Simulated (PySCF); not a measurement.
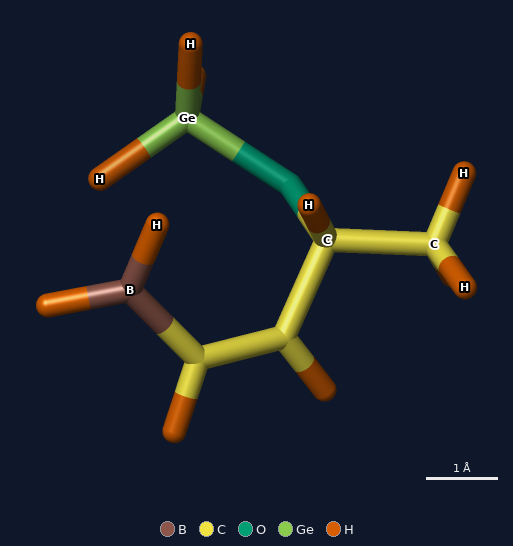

*The structure (stick view, seen at a tilt). Sticks mark near contacts.*

Bond lengths as drawn: B–C 1.54 Å, B–H 1.17 Å, C–C 1.34 to 1.52 Å, C–H 1.08 to 1.10 Å, C–O 1.43 Å, Ge–H 1.49 to 1.51 Å and Ge–O 1.74 Å.

C₄H₁₁BGeO: excited-state calculation

- system: C₄H₁₁BGeO
- method: TDDFT B3LYP/def2-SVPD, vertical, gas phase, core orbitals frozen in the response (PySCF 2.14.0)

The geometry comes from this level: GFN2-xTB. It belongs to a series of runs on one base structure; here: H on C replaced by OGeH3.

The input
```
{"job": {"kind": "uv", "xc": "B3LYP", "basis": "def2-SVPD", "nstates": 8, "ntriplets": 3}, "charge": 0, "multiplicity": 1}
B     -1.297085     1.860240     0.619024
C     -1.677352     0.864781    -0.493398
C     -1.116621    -0.330286    -0.716191
C      0.017875    -0.901705     0.084767
C      0.086823    -2.417850    -0.052582
O      1.250620    -0.365628    -0.390750
Ge     2.009583     1.116041     0.104393
H     -0.865143     1.498110     1.647272
H     -1.480680     3.003273     0.447331
H     -2.433261     1.169711    -1.212013
H     -1.409425    -0.930487    -1.570625
H     -0.116906    -0.637714     1.141895
H      0.273152    -2.685478    -1.090025
H      0.899575    -2.807923     0.554716
H     -0.849444    -2.863482     0.274270
H      3.263530     1.025094    -0.695978
H      2.263927     1.096302     1.587982
H      1.172072     2.313318    -0.251743
```

The first line tells a small driver script what to run in PySCF; the rest is the geometry in Å.

Hardware: 1 CPU thread, shared host.

Launched with:
```bash
OMP_NUM_THREADS=1 python <driver script> task.json out
```

Log
```
coarse grid: 65688 points
cycle   1  E = -2335.5518773300  dE = -3.460e-03  |g| = 8.744e-01  |ddm| = 7.915e+00
cycle   2  E = -2335.1765984475  dE =  3.753e-01  |g| = 1.627e+00  |ddm| = 4.256e+00
cycle   3  E = -2335.6768661891  dE = -5.003e-01  |g| = 2.634e-01  |ddm| = 3.088e+00
cycle   4  E = -2335.6904389426  dE = -1.357e-02  |g| = 6.987e-02  |ddm| = 4.722e-01
cycle   5  E = -2335.6910747317  dE = -6.358e-04  |g| = 4.255e-02  |ddm| = 1.578e-01
cycle   6  E = -2335.6915274398  dE = -4.527e-04  |g| = 7.154e-03  |ddm| = 7.260e-02
cycle   7  E = -2335.6915422169  dE = -1.478e-05  |g| = 1.516e-03  |ddm| = 1.890e-02
cycle   8  E = -2335.6915428918  dE = -6.749e-07  |g| = 2.909e-04  |ddm| = 4.266e-03
final grid: 139384 points
cycle   9  E = -2335.6915192779  dE = -1.186e-07  |g| = 3.545e-04  |ddm| = 1.840e-02
cycle  10  E = -2335.6915192533  dE =  2.451e-08  |g| = 4.770e-04  |ddm| = 1.583e-03
cycle  11  E = -2335.6915193086  dE = -5.521e-08  |g| = 6.536e-05  |ddm| = 8.932e-04
cycle  12  E = -2335.6915193095  dE = -9.077e-10  |g| = 1.173e-05  |ddm| = 1.081e-04
```

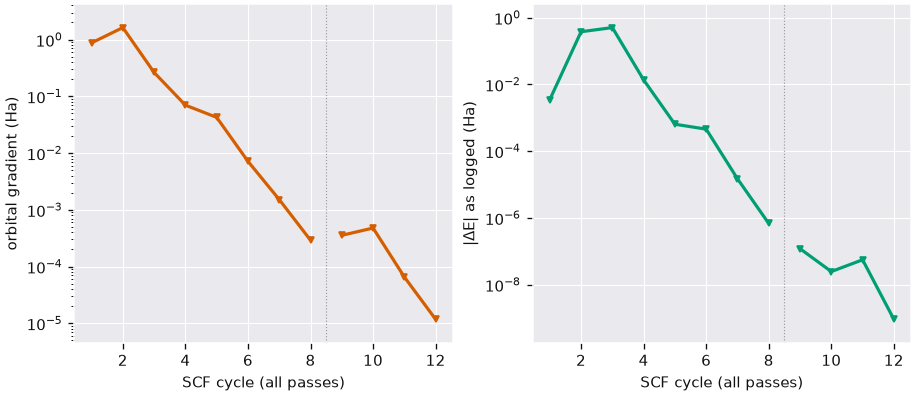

*Convergence of the self-consistent field: orbital gradient and size of the energy change against the SCF cycle. The dotted line marks the change from a coarse to the final integration grid.*

The first 8 cycles use a coarse grid, the final grid takes over at cycle 9, and the field converges after 12 cycles in all.

```
converged SCF energy = -2335.6915193095

Static polarisability (au): isotropic 97.887, principal 81.066 100.414 112.180

Singlet excitations
state   eV       nm        f      main configurations
  1   4.3537    284.8   0.02202   H->L 0.85, H-1->L 0.12
  2   5.0267    246.7   0.07108   H-1->L 0.63, H-2->L 0.24, H->L 0.08
  3   5.2960    234.1   0.05701   H-2->L 0.71, H-1->L 0.17
  4   5.6101    221.0   0.00555   H-3->L 0.87
  5   5.8551    211.8   0.03305   H-4->L 0.83
  6   6.3700    194.6   0.01371   H->L+1 0.88
  7   6.5985    187.9   0.02415   H-5->L 0.80, H-6->L 0.11
  8   6.8128    182.0   0.06245   H-6->L 0.74, H-5->L 0.12

Triplet excitations (Tamm-Dancoff, eV): 3.4102 4.2303 4.9990
```

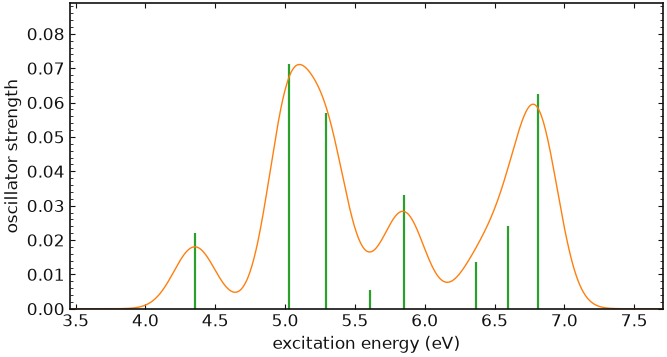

*Computed excitations as sticks (degenerate states added up, dark ones marked on the axis), with a Gaussian envelope of 0.35 eV full width at half maximum, scaled to the tallest.*

Of the 8 states the lowest lies at 4.35 eV (f = 0.022); the strongest line is at 5.03 eV, or 247 nm (f = 0.071).

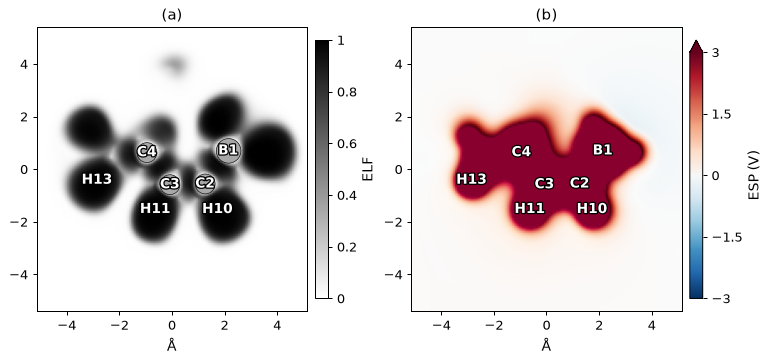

*(a) ELF; (b) electrostatic potential on the plane of atoms B1, C2 and C3. Grey discs, where drawn, cover atomic cores.*

C–C (1.34 Å): the ELF peaks at about 0.95 between the atoms; a multiple bond by its length, whose ELF region spreads away from the axis. C–H (1.08 Å): the ELF climbs to about 1 towards the hydrogen, as it does in any bond to H (a covalent bond by its length). C–C (1.50 Å): the ELF peaks at about 0.95 between the atoms, which marks localised, shared-pair bonding.

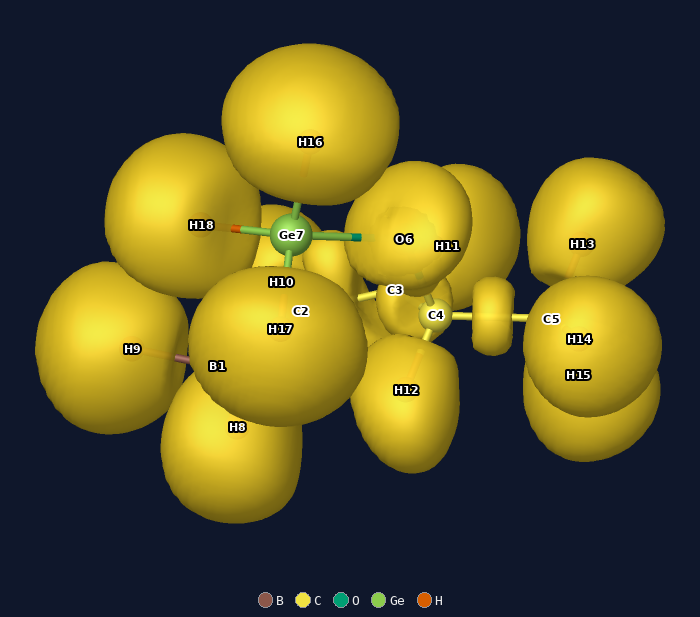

*Isosurface of the ELF at 0.75 (yellow), seen from the side. Core shells and regions of very low density are left out.*

Values along some short contacts: C–C (1.34 Å): the ELF peaks at about 0.95 between the atoms; a multiple bond by its length, whose ELF region spreads away from the axis. C–O (1.43 Å): the ELF peaks at about 0.90 between the atoms, which marks a polar covalent bond.

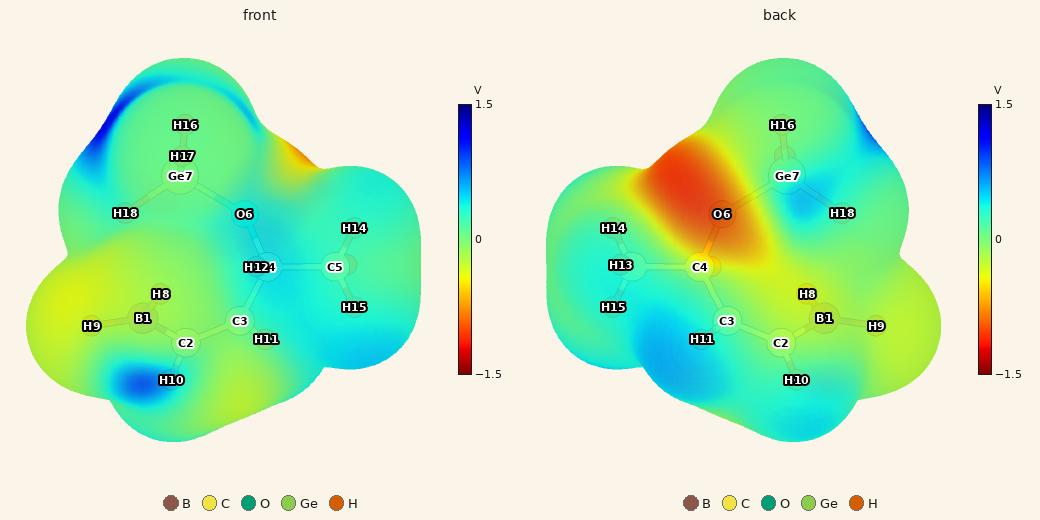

*The electrostatic potential painted on the density surface at 0.001 e/bohr³, seen face on and from behind; the colour scale runs from red (negative) to blue (positive).*

Key numbers

- outcome: converged
- total energy: −2335.691519 hartree
- HOMO: −7.48 eV
- LUMO: −2.24 eV
- dipole moment: 0.51 D
- mean polarisability: 97.89 a.u.
- lowest singlet excitation: 4.35 eV
- wall time: 2.1 min
- peak memory: 0.97 GiB

Remarks

Spin–orbit coupling is left out, which matters for the heavy atoms.

Hardware used: one thread of Arm Neoverse N1. The machine was shared with other jobs.
